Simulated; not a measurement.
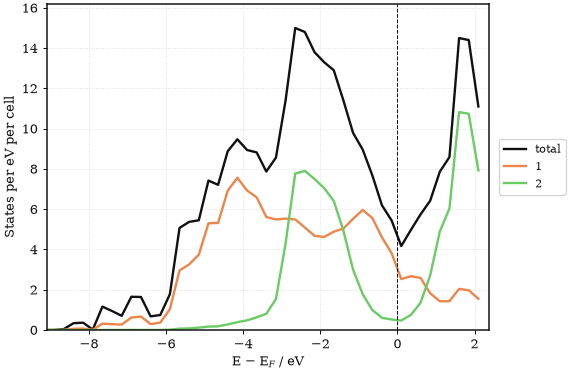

Density of states. Energies are counted from the Fermi level. The partial curves are projected on Löwdin-orthogonalised atomic shells.

Structure: CmIr₂, space group P1, 6 atoms in the cell, a distorted cell.

Level of theory: DFT with PBE, PAW plane waves, spin-orbit coupling, 4×4×4 k mesh, 420 eV cutoff, Fermi-Dirac smearing of 0.1 eV.

**Assign each number in the legend. The candidates: Cm 5f, Ir 5d.**

1 is Ir 5d; 2 is Cm 5f.

**What is the density of states at the Fermi level?**

It is a metal. The density of states at the Fermi level is about 4.8 per eV and cell (mean within 0.25 eV), or 0.8 per atom.

The run is magnetic, with a net spin moment of 0.7 μB a cell, so time reversal doesn't pair the spinor levels. The run may have settled in a state above the lowest, so this need not be the ground state. The atoms aren't at rest in this cell (largest force 3.1 eV/Å), so the relaxed material can differ. Some starting moments didn't survive the run.

Run time: the run behind this (6 atoms in its input) took 12 min of wall time on 2 threads (processor not recorded). The program was a development build.
